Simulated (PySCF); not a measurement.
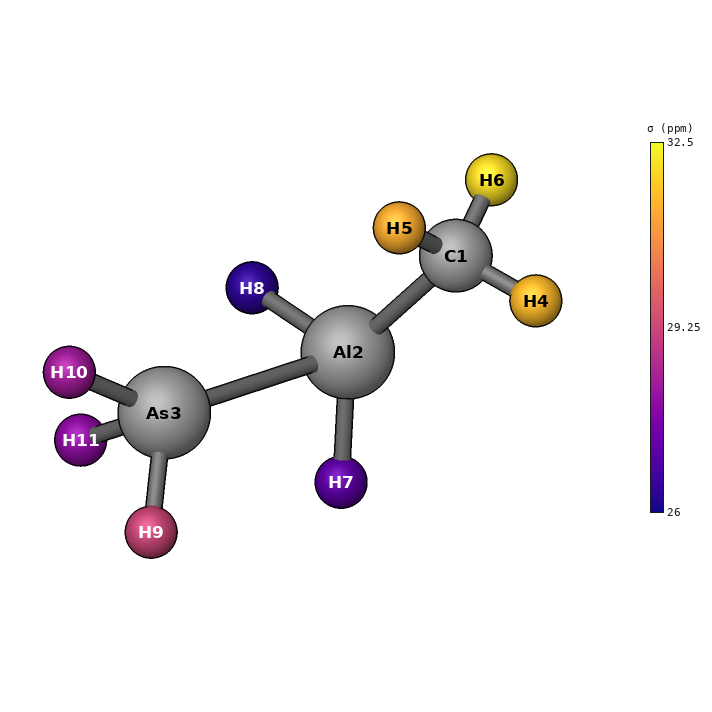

Atoms are coloured by their isotropic NMR shieldings (H only, the others grey). Geometry: a frame of a GFN2-xTB molecular-dynamics simulation, not a minimum. Properties computed with GIAO PBE0/pcSseg-1 NMR shielding, non-relativistic, gas phase (PySCF 2.14.0).

### Which H atom is the most shielded (lowest chemical shift)?

H6 (32.09 ppm).

### Which H atom is the least shielded (highest chemical shift)?

H8 (26.37 ppm).

### How wide is the range of H shifts?

5.72 ppm.

List the isotropic NMR shieldings of the H atoms.

| atom | σ (ppm) |
| --- | --- |
| H4 | 31.55 |
| H5 | 31.36 |
| H6 | 32.09 |
| H7 | 27.10 |
| H8 | 26.37 |
| H9 | 29.26 |
| H10 | 28.29 |
| H11 | 27.94 |

Run time: the PBE0/pcSseg-1 NMR shielding run behind this (11 atoms in its input) took 7.2 s on one thread of Arm Neoverse V1, with a peak memory of 0.63 GiB. The host was shared with other jobs, which can slow a run.
